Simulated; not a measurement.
# Hf2Ge: what a guessed cell relaxes into, part 3 of 3

Aim: relax a trial structure of Hf2Ge and see where it ends.

DFT PBE, scalar-relativistic, plane waves, PAW. Earlier steps stand in the parts before.

## (4) Another rough relaxation

The end of the coarse run is made exact in the group found at a tolerance of 0.06 Å and reduced to its primitive cell.

Contents of input.yaml:

```yaml
crystal:
  lattice:
    - [4.8446369507, 0.0, 0.0]
    - [-2.4223184754, 4.1955786714, 0.0]
    - [0.0, 0.0, 2.9267027442]
  atoms:
    - { symbol: Hf, position: [0.3333333333, 0.6666666667, 0.0] }
    - { symbol: Hf, position: [0.6666666667, 0.3333333333, 0.0] }
    - { symbol: Ge, position: [0.0, 0.0, 0.5] }
basis:
  ecutwfc: 420
kpoints:
  mp_grid: { grid: [6, 6, 6] }
hamiltonian:
  xc: pbe
scf:
  occupations: { method: gaussian, width: 0.1 }
  lower_state_search: "off"
output:
  forces: true
  stress: true
  eigenvalues: true
relax:
  adjacent_minimum: "off"
  f_tol: 0.04
  max_steps: 70
  cell: { stress_tol: 0.4 }
```

Run with:

```
dft run input.yaml --threads 1 --pin off --max-ram 2560MiB --backend cpu --events-out ev --progress --plain --runs-dir out
```

Standard output, cut to the lines that bear on the results:

```text
Warning: RAYON_NUM_THREADS=1 ignored (pool sized by the plan → 1); use --threads N
[...]
Pseudopotentials: kind: paw
Pseudopotential: Hf, paw, valence charge 26, recommended cutoff 420 eV (normal), Hf.paw
Pseudopotential: Ge, paw, valence charge 14, recommended cutoff 420 eV (normal), Ge.paw
Functional definition: PBE
[...]
Crystal: 3 atoms, lattice volume = 59.488 Å³
[...]
  cell:  # Å, volume = 59.7923 Å³
    - [4.882547356062654, 2.9093534171323572e-11, 7.967154293193279e-35]
    - [-2.441273678056522, 4.228410045516256, 3.7414970934535957e-34]
    - [4.8130525712981516e-35, 2.8878315427788908e-34, 2.8961552466658818]
  atoms:
    - { symbol: Hf, position: [0.3333333333333333, 0.6666666666666666, 0.0] }
    - { symbol: Hf, position: [0.6666666666666666, 0.3333333333333333, 0.0] }
    - { symbol: Ge, position: [7.179605941208285e-35, 2.0543144868506595e-34, 0.49999999999999994] }
```

Wall time 33 s (1 thread of AMD EPYC (Zen 3), shared host); peak memory 0.41 GiB.

Relaxation path:

```
step  energy from step 1 (eV/cell)  largest force component (eV/Å)  pressure (GPa)  volume (Å³)
   1                        0.0000                          0.0000            0.16        59.49
   2                       -0.0026                          0.0000            0.45        59.54
   3                       -0.0086                          0.0000           -0.19        59.79
   4                       -0.0087                          0.0000           -0.19        59.79
```

Step 1 is the start. Step 4 repeats the geometry before it on a plane-wave basis chosen anew for that cell, so its energy need not be comparable with the rows above.

|  | before | after | change |
| --- | --- | --- | --- |
| a (Å) | 4.845 | 4.883 | +0.8 % |
| b (Å) | 4.845 | 4.883 | +0.8 % |
| c (Å) | 2.927 | 2.896 | -1.0 % |
| volume (Å³/atom) | 19.83 | 19.93 | +0.5 % |
| shortest distance (Å) | 2.797 | 2.819 | +0.8 % |
| space group (0.01 Å) | P6/mmm | P6/mmm | same |

Forces and stress were held to the start's 24 operations: a distortion of lower symmetry was not tested.

## (5) Full relaxation

The end of the coarse run is made exact in the group found at a tolerance of 0.06 Å and reduced to its primitive cell.

Contents of input.yaml:

```yaml
crystal:
  lattice:
    - [4.8825473561, 0.0, 0.0]
    - [-2.441273678, 4.2284100455, 0.0]
    - [0.0, 0.0, 2.8961552467]
  atoms:
    - { symbol: Hf, position: [0.3333333333, 0.6666666667, 0.0] }
    - { symbol: Hf, position: [0.6666666667, 0.3333333333, 0.0] }
    - { symbol: Ge, position: [0.0, 0.0, 0.5] }
basis:
  ecutwfc: 420
kpoints:
  mp_grid: { grid: [12, 12, 16] }
hamiltonian:
  xc: pbe
scf:
  occupations: { method: gaussian, width: 0.1 }
output:
  forces: true
  stress: true
  eigenvalues: true
  write_density: true
  write_potential: true
  elf: true
  volumetric_format: npy
relax:
  adjacent_minimum: "off"
  f_tol: 0.01
  max_steps: 80
  cell: { stress_tol: 0.05 }
```

Run with:

```
dft run input.yaml --threads 1 --pin off --max-ram 2560MiB --backend cpu --events-out ev --progress --plain --runs-dir out
```

Standard output, cut to the lines that bear on the results:

```text
Warning: RAYON_NUM_THREADS=1 ignored (pool sized by the plan → 1); use --threads N
[...]
Pseudopotentials: kind: paw
Pseudopotential: Hf, paw, valence charge 26, recommended cutoff 420 eV (normal), Hf.paw
Pseudopotential: Ge, paw, valence charge 14, recommended cutoff 420 eV (normal), Ge.paw
Functional definition: PBE
[...]
Crystal: 3 atoms, lattice volume = 59.792 Å³
[...]
  F+E_penalty+E_count = -35736.96558004 eV   max|allowed force component| = 8.635e-17 eV/Å   (the final SCF, on the basis selected at the relaxed cell)
  cell:  # Å, volume = 59.9913 Å³
    - [4.887629387461506, -2.8897457568601727e-11, 0.0]
    - [-2.443814693705727, 4.232811213839488, 0.0]
    - [0.0, 0.0, 2.899752183600325]
  atoms:
    - { symbol: Hf, position: [0.3333333333333333, 0.6666666666666666, 0.0] }
    - { symbol: Hf, position: [0.6666666666666667, 0.3333333333333333, 0.0] }
    - { symbol: Ge, position: [-7.339795871273426e-37, 9.489037268348734e-36, 0.49999999999999994] }
```

Wall time 3.3 min (1 thread of AMD EPYC (Zen 3), shared host); peak memory 0.62 GiB.

Relaxation path:

```
step  energy from step 1 (eV/cell)  largest force component (eV/Å)  pressure (GPa)  volume (Å³)
   1                        0.0000                          0.0000            0.31        59.79
   2                        0.0001                          0.0000           -0.32        60.20
   3                       -0.0001                          0.0000            0.00        59.99
   4                       -0.0002                          0.0000            0.00        59.99
```

Step 1 is the start. Step 4 repeats the geometry before it on a plane-wave basis chosen anew for that cell, so its energy need not be comparable with the rows above. Step 2 was tried and not accepted.

|  | before | after | change |
| --- | --- | --- | --- |
| a (Å) | 4.883 | 4.888 | +0.1 % |
| b (Å) | 4.883 | 4.888 | +0.1 % |
| c (Å) | 2.896 | 2.900 | +0.1 % |
| volume (Å³/atom) | 19.93 | 20.00 | +0.3 % |
| shortest distance (Å) | 2.819 | 2.822 | +0.1 % |
| space group (0.01 Å) | P6/mmm | P6/mmm | same |

The run keeps the 24 symmetry operations of the start, so it could not have lowered the symmetry.

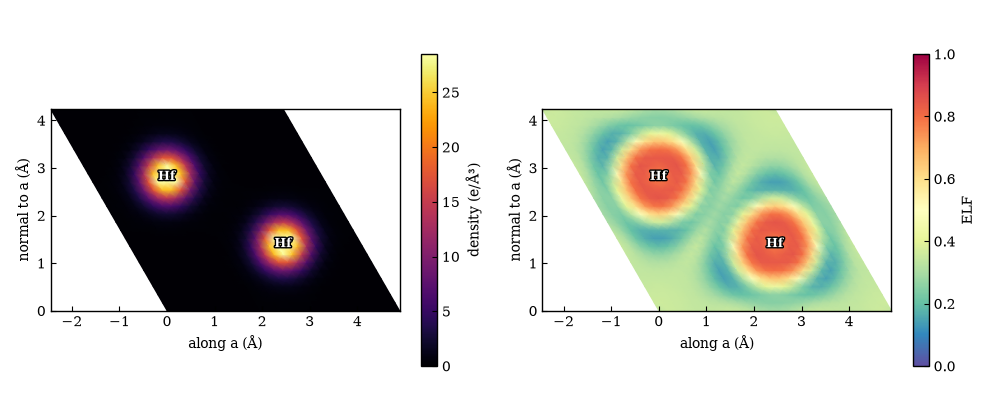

Density (left) and ELF (right) in a lattice plane of the grid's cell (edges 4.89 and 4.89 Å, at 0.000 of the third edge), which holds Hf. Only atoms in the plane are labelled; the density scale stops at 28.50 e/Å³. Both are smooth fields of the valence electrons: close to the nuclei they are not physical.

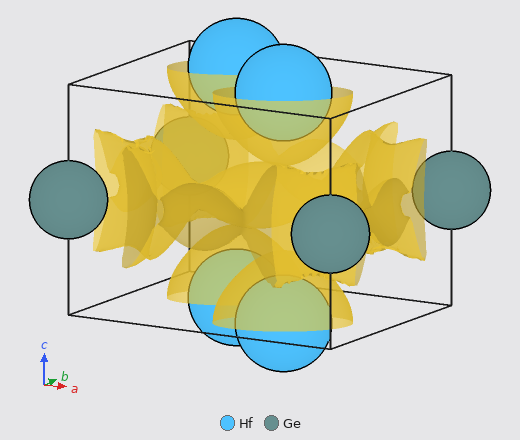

Surface of ELF = 0.48, drawn in one cell.

The highest ELF values outside the cores: 0.59 between the atoms, 2.0 Å from Hf; 0.54 beside Ge, off the lines to its neighbours, 1.3 Å from Ge.

## (6) Results

What follows sums up all 3 parts. Changes of volume or cell count from the first structure of part 1.

```
                              quantity                                                                       value
symmetry at the end (tolerance 0.05 Å)                                                space group P6/mmm (No. 191)
                     conventional cell  a = 4.888 Å, b = 4.888 Å, c = 2.900 Å, α = 90.00°, β = 90.00°, γ = 120.00°
                                volume                                                               20.00 Å³/atom
              energy over the elements                                                               +0.25 eV/atom
                       gap on the mesh                                                                none (metal)
```

What this shows: The space group P6/mmm (No. 191) is kept, and the volume per atom shrinks by 3.7 % from the first guess. With a positive formation energy it can't be a ground state. No finished test with a distortion of lower symmetry is shown, so the end may be a saddle point. Spin-orbit coupling is left out for Hf.
